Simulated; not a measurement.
# 1T-SnCl₂ monolayer: electron bands

1T-SnCl₂ monolayer, with a = 4.228 Å in the plane. The plot shows bands computed with PBE (a plane-wave cutoff of 420 eV and 18 × 18 × 1 k-points). Zero is the top of the valence band.

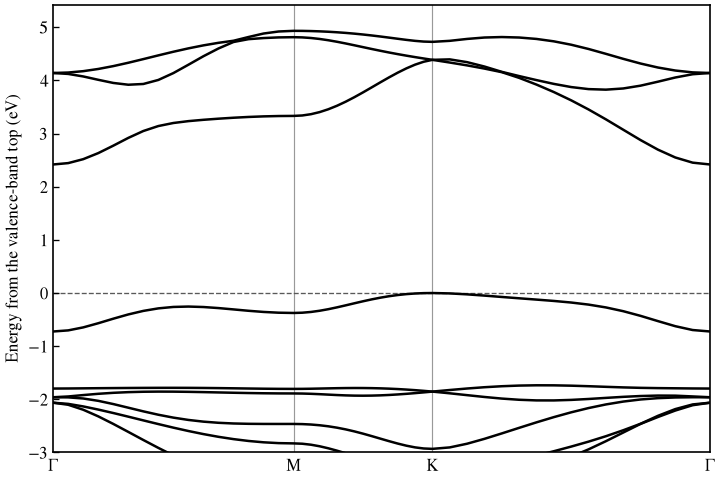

On the lines shown, the highest filled state is at K, the lowest empty one at Γ. The gap between them is 2.42 eV and indirect; the smallest vertical gap is 3.14 eV, at Γ. The uppermost valence band stands alone and spans 0.7 eV. PBE as a rule gives too small a gap, so the measured one is probably larger. Spin–orbit coupling is left out.

| point | highest filled (eV) | lowest empty (eV) | difference (eV) |
| --- | --- | --- | --- |
| Γ | −0.72 | 2.42 | 3.14 |
| M | −0.38 | 3.33 | 3.71 |
| K | 0.00 | 4.39 | 4.39 |

Measured cost: 17 s on 2 threads of Arm Neoverse V2, shared host (SCF, bands and DOS, PBE-D3(BJ), SnCl2, 3 atoms, k-mesh 18×18×1, cutoff 420 eV).
